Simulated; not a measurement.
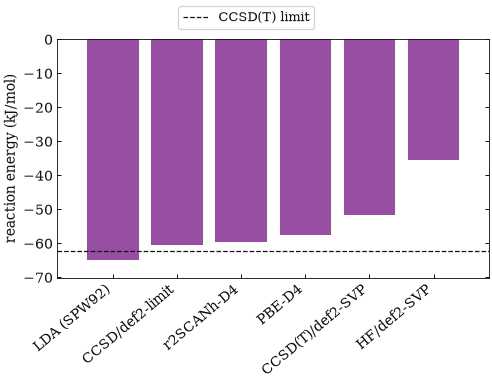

Electronic reaction energy of CH₇ClOSi₂ (CO[SiH2][SiH2]Cl) + C₃H₈ (CCC) → C₄H₁₀ (CC(C)C) + Si₂H₅OCl (O[SiH2][SiH2]Cl) (SMILES in brackets) at several levels (functionals in def2-TZVPP unless a basis is named), isolated molecules at PBE0-D4 triple-zeta geometries, minima by their frequencies, no zero-point or thermal terms. The line is frozen-core CCSD(T) at the basis limit (MP2 extrapolated from triple and quadruple zeta, plus CCSD(T) less MP2 in a smaller set). The distance of CCSD(T)/def2-SVP and HF/def2-SVP to the limit includes basis error.

Question: What range do the values span, the line included?

Answer: From −65.0 kJ/mol (LDA (SPW92)) to −35.5 kJ/mol (HF/def2-SVP).

Question: Which level comes closest to the line (CCSD(T) limit), and which misses most?

Answer: Closest CCSD/def2-limit (−60.3 kJ/mol), against −62.3 kJ/mol; farthest HF/def2-SVP (−35.5 kJ/mol).

Note: one conformer of each flexible molecule.
